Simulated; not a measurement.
# Si2NH9 (built from SMILES N.[SiH3][SiH3]): a barrier at many levels of theory

Aim: the barrier and energy of one elementary step (Si1–N7 formed, H2–H6 formed, Si1–H2 broken, H6–N7 broken) from LDA up to coupled cluster, on fixed structures, to see where each rung fails.

Computed with an electronic-structure code, Gaussian basis. Level: single points in def2-TZVPP on PBE0-D4/def2-TZVP structures.

Levels: SPW92, PBE-D4, BLYP-D4, r2SCAN-D4, B97M-V, PBE0-D4, B3LYP-D4, r2SCAN0-D4, BHLYP-D4, CAM-B3LYP-D4, wB97X-V, wB97M-V, B2PLYP, PBE-QIDH, RPA on PBE, Hartree-Fock, MP2, CCSD, CCSD(T). The reference is CCSD(T) at the basis limit, from triple and quadruple zeta. Zero-point energies come from PBE0-D4 vibrations.

Correlated methods freeze the cores. B3LYP uses VWN-RPA correlation. B2PLYP carries no dispersion term here.

22 further runs of the same task are left out: 22 set aside as unsound or not needed.

## 1. Start, saddle and end, as given

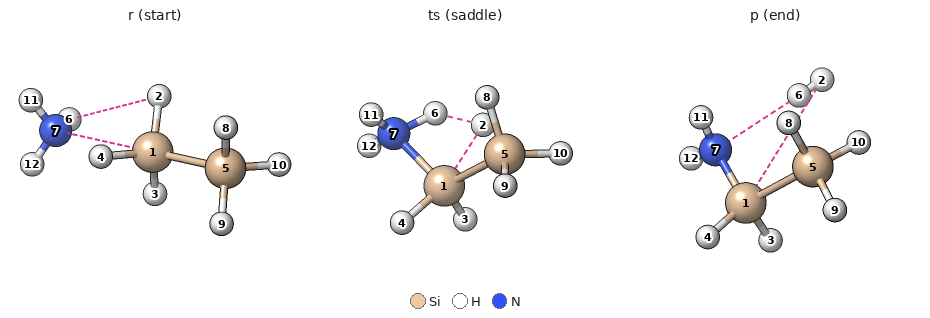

Start, saddle and end (silicon light orange, hydrogen white, nitrogen blue); broken lines mark the pairs that change.

Charge 0, multiplicity 1. The folders r, ts and p hold the start, the saddle and the end; their coordinates stand in the first inputs.

```tsv
pair	r (Å)	ts (Å)	p (Å)
Si1–N7	3.130	1.875	1.727
H2–H6	3.253	1.203	0.749
Si1–H2	1.485	1.961	4.275
H6–N7	1.013	1.176	2.724
```

## 2. wB97M-V/def2-TZVPP

r/in.yaml reads:

```yaml
crystal:
  periodic: [false, false, false]
  atoms:
    - {symbol: Si, position_ang: [0.039510, -0.275201, 0.187303]}
    - {symbol: H, position_ang: [1.378383, 0.326419, -0.036104]}
    - {symbol: H, position_ang: [-0.582897, -0.669656, -1.101658]}
    - {symbol: H, position_ang: [-0.840371, 0.659569, 0.933192]}
    - {symbol: Si, position_ang: [0.317611, -2.210683, 1.484851]}
    - {symbol: H, position_ang: [0.243170, 2.273335, -2.381396]}
    - {symbol: N, position_ang: [-0.330976, 2.303496, -1.547708]}
    - {symbol: H, position_ang: [0.943434, -1.891968, 2.799222]}
    - {symbol: H, position_ang: [-0.991590, -2.870173, 1.753060]}
    - {symbol: H, position_ang: [1.191604, -3.200070, 0.793456]}
    - {symbol: H, position_ang: [-0.076133, 3.139944, -1.036683]}
    - {symbol: H, position_ang: [-1.291845, 2.414989, -1.847536]}
basis:
  gaussian: {orbitals: def2-TZVPP}
hamiltonian: {xc: {name: wB97M-V}}
```

ts/in.yaml reads:

```yaml
crystal:
  periodic: [false, false, false]
  atoms:
    - {symbol: Si, position_ang: [-0.689564, -0.176253, -0.451569]}
    - {symbol: H, position_ang: [1.208052, -0.152844, -0.946153]}
    - {symbol: H, position_ang: [-0.902153, -0.860431, -1.748648]}
    - {symbol: H, position_ang: [-2.093009, 0.187770, -0.010268]}
    - {symbol: Si, position_ang: [0.392202, -1.299858, 1.259284]}
    - {symbol: H, position_ang: [0.872540, 1.001819, -0.924081]}
    - {symbol: N, position_ang: [-0.120466, 1.592341, -0.706240]}
    - {symbol: H, position_ang: [1.285457, -0.302418, 1.915016]}
    - {symbol: H, position_ang: [-0.493963, -1.864161, 2.322492]}
    - {symbol: H, position_ang: [1.210991, -2.395855, 0.684041]}
    - {symbol: H, position_ang: [-0.144792, 2.196923, 0.108733]}
    - {symbol: H, position_ang: [-0.525394, 2.072967, -1.502607]}
basis:
  gaussian: {orbitals: def2-TZVPP}
hamiltonian: {xc: {name: wB97M-V}}
```

p/in.yaml reads:

```yaml
crystal:
  periodic: [false, false, false]
  atoms:
    - {symbol: Si, position_ang: [-1.200179, 0.009050, -0.161497]}
    - {symbol: H, position_ang: [2.740978, 0.192382, -1.808353]}
    - {symbol: H, position_ang: [-1.468656, -0.815611, -1.370844]}
    - {symbol: H, position_ang: [-2.530342, 0.293437, 0.463987]}
    - {symbol: Si, position_ang: [0.099931, -1.174144, 1.384424]}
    - {symbol: H, position_ang: [2.073180, 0.450004, -1.589244]}
    - {symbol: N, position_ang: [-0.311901, 1.398185, -0.675603]}
    - {symbol: H, position_ang: [0.536765, -0.265217, 2.482163]}
    - {symbol: H, position_ang: [-0.695733, -2.278556, 1.986990]}
    - {symbol: H, position_ang: [1.313397, -1.749013, 0.745363]}
    - {symbol: H, position_ang: [0.077463, 2.018105, 0.017160]}
    - {symbol: H, position_ang: [-0.635001, 1.921380, -1.474546]}
basis:
  gaussian: {orbitals: def2-TZVPP}
hamiltonian: {xc: {name: wB97M-V}}
```

The command line of these runs was not kept.

The runs that follow: CCSD(T)/def2-TZVPP; MP2/def2-QZVPP; Vibrations of the start structure; Vibrations of the end structure.

Q: Predict the outcome of this session. Wanted: barrier, CCSD(T)/CBS; reverse barrier, CCSD(T)/CBS; step energy, CCSD(T)/CBS; barrier with zero-point energy; step energy with zero-point energy; imaginary mode at the saddle; largest T1 diagnostic.

As calculated:

```
                          quantity         value
              barrier, CCSD(T)/CBS  184.7 kJ/mol
      reverse barrier, CCSD(T)/CBS  196.6 kJ/mol
          step energy, CCSD(T)/CBS  -11.9 kJ/mol
    barrier with zero-point energy  176.6 kJ/mol
step energy with zero-point energy  -26.2 kJ/mol
      imaginary mode at the saddle    1231i cm⁻¹
             largest T1 diagnostic         0.013
```

**Reading.** The functionals run from wB97X-V, off by -1.1 kJ/mol, to SPW92, off by -67.6 kJ/mol, against CCSD(T)/CBS. By rung, the mean size of the error is: LDA 67.6, GGA 25.7, meta-GGA 19.6, hybrid 13.0, range-separated hybrid 3.7, double hybrid 5.5 kJ/mol. PBE-D4 gives a barrier 34.5 kJ/mol too low, outside chemical accuracy (1 kcal/mol, 4.2 kJ/mol). Every functional without exact exchange puts the barrier too low, the usual mark of self-interaction error, which favours the spread-out density of a saddle. The barrier rises with the share of exact exchange, from BLYP-D4 through B3LYP-D4 to BHLYP-D4 (-16.9, -7.5, +8.5 kJ/mol). Hartree-Fock, with no correlation, is off by +58.4 kJ/mol. Zero-point motion lowers the barrier by 8.0 kJ/mol.

Timing: 136 of the runs behind this (inputs of 2 to 12 atoms) took 0.2 s to 6.3 min of wall time each (median 5.5 s), on 4 threads (processor not recorded). Among them: PBE-D4/def2-TZVPP (7 runs, 2 to 12 atoms), 0.26 to 4.2 s each; BHLYP-D4/def2-TZVPP (7 runs, 2 to 12 atoms), 0.2 to 6.5 s each; PBE0-D4/def2-TZVPP (7 runs, 2 to 12 atoms), 0.2 to 7.5 s each; wB97X-V/def2-TZVPP (7 runs, 2 to 12 atoms), 0.41 to 16 s each; MP2/def2-QZVPP (5 runs, 8 to 12 atoms), 13 to 52 s each; PBE0-D4/def2-TZVP (2 runs, 12 atoms), 3.8 to 5.7 min each. Each time covers all that its run computed. The program was a development build.
